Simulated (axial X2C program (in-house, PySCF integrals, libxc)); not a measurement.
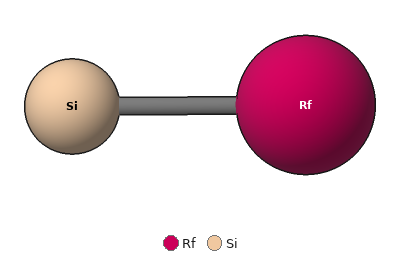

**Figure 1.** The molecule at the reference distance of 2.463 Å.

**Relativistic diatomic calculation for RfSi**

- system: RfSi. The reference is closed-shell RfSi; the roots are vertical excitation energies. The distance is the PBE0 minimum at charge 0.
- method: EOM-EE-CCSD, two-component X2C with atomic mean-field Coulomb and Gaunt terms, Rf dyall-acv3z, Si dyall-av3z (cores contracted) (axial X2C program (in-house, PySCF integrals, libxc))

### Input
```
{"zs": [104, 14], "q": 0, "bas": ["dyall-acv3z", "dyall-av3z"], "r0": 2.73, "eom": "ee", "thr": -2.0, "nmax": 88}
```

The line is the task of a batch: nuclear charges, charge, bases, a first guess of the distance and further settings. This report covers the levels named above. The log is that of the reference distance 2.463 Å.

Hardware: 1 thread of Arm Neoverse V1, 24 GiB of memory available, shared host.

Launched within a batch (the task file carries these settings):
```bash
python <driver script> task.json out
```

### The program's output
```
two-component X2C + atomic mean field  HF
basis functions 293  fitting functions 1357  grid points 5084
iter        total energy     max residual
   1     -38917.216741562     2.68e+00
   2     -38917.273502868     1.67e-02
   3     -38917.276540010     1.24e-01
   4     -38917.278419336     7.32e-02
   5     -38917.279328571     7.55e-03
   6     -38917.279746628     3.50e-02
   7     -38917.280005815     2.02e-02
   8     -38917.280190566     3.28e-03
   9     -38917.280235089     6.07e-03
  10     -38917.280249575     2.50e-03
  11     -38917.280257490     5.80e-04
  12     -38917.280261242     1.36e-03
  13     -38917.280262771     6.61e-04
  14     -38917.280263155     4.54e-05
  15     -38917.280263265     1.42e-04
  16     -38917.280263305     9.91e-05
  17     -38917.280263325     1.31e-05
  18     -38917.280263332     2.13e-05
  19     -38917.280263333     1.47e-05
  20     -38917.280263334     2.94e-06
  21     -38917.280263334     1.08e-06
converged
one-electron -53165.87529458  Coulomb 14610.58221443  exact exchange -627.22389470  xc functional 0.00000000  nuclear repulsion 312.82258185  atomic mean-field constant -47.58587034
correlated 16  virtual 366  natural virtual 88  E(MP2) -0.388184696  MP2 remainder -0.099134867
iter   CCSD correlation   residual
   1     -0.290886001   2.01e-01
   2     -0.301866534   1.07e-01
   3     -0.307348224   6.31e-02
   4     -0.307880086   3.37e-02
   5     -0.308584458   2.32e-02
   6     -0.309088605   1.51e-02
   7     -0.309192513   9.91e-03
   8     -0.309443936   7.26e-03
   9     -0.309440130   4.95e-03
  10     -0.309536897   3.13e-03
  11     -0.309526549   2.03e-03
  12     -0.309554772   1.33e-03
  13     -0.309556677   7.70e-04
  14     -0.309560064   4.25e-04
  15     -0.309562790   2.21e-04
  16     -0.309562114   1.21e-04
  17     -0.309562692   7.36e-05
  18     -0.309562497   5.26e-05
  19     -0.309561829   4.06e-05
  20     -0.309561641   3.13e-05
  21     -0.309560917   2.35e-05
  22     -0.309560617   1.66e-05
  23     -0.309560452   1.19e-05
  24     -0.309560243   7.80e-06
  25     -0.309560220   5.00e-06
  26     -0.309560156   3.17e-06
  27     -0.309560117   1.94e-06
  28     -0.309560124   1.24e-06
(T) -0.018046220520315372  T1 0.0917  D1 0.2304  max T2 0.063
EOM-EE-CCSD roots
2*Omega      energy/Eh   energy/eV  one-particle weight
    0       0.01346588      0.3664      0.931
    0       0.02802367      0.7626      0.925
    0       0.04558578      1.2405      0.918
    0       0.05629275      1.5318      0.891
    0       0.05721533      1.5569      0.892
    2       0.00866353      0.2357      0.934
    2       0.02594396      0.7060      0.929
    2       0.04293876      1.1684      0.884
    2       0.05790069      1.5756      0.889
    4       0.01369552      0.3727      0.922
    4       0.04473276      1.2172      0.881
    4       0.06424337      1.7482      0.904
    6       0.05266192      1.4330      0.901
```

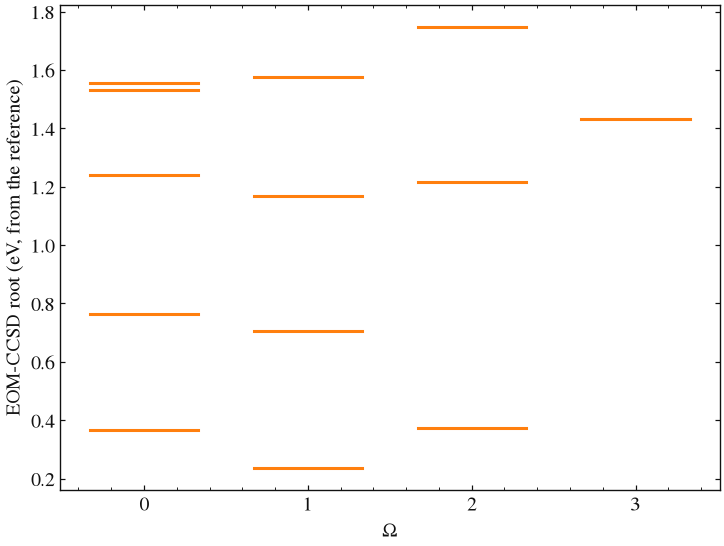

**Figure 2.** EOM-CCSD roots by Ω at 2.46 Å. The lowest has Ω = 1 and lies at 0.236 eV, with one-particle weight 0.93.

### Key numbers

- outcome: converged
- HF energy of the reference RfSi: −38917.28026 hartree
- MP2 energy of the reference RfSi: −38917.66845 hartree
- CCSD energy of the reference RfSi (with the MP2 share of the virtual spinors left out of the coupled-cluster step): −38917.68896 hartree
- CCSD(T) energy of the reference RfSi: −38917.70700 hartree
- T1 diagnostic (spinor form; for a closed shell √2 times the usual value): 0.092
- wall time: 1.7 min
- peak memory: 1.1 GiB
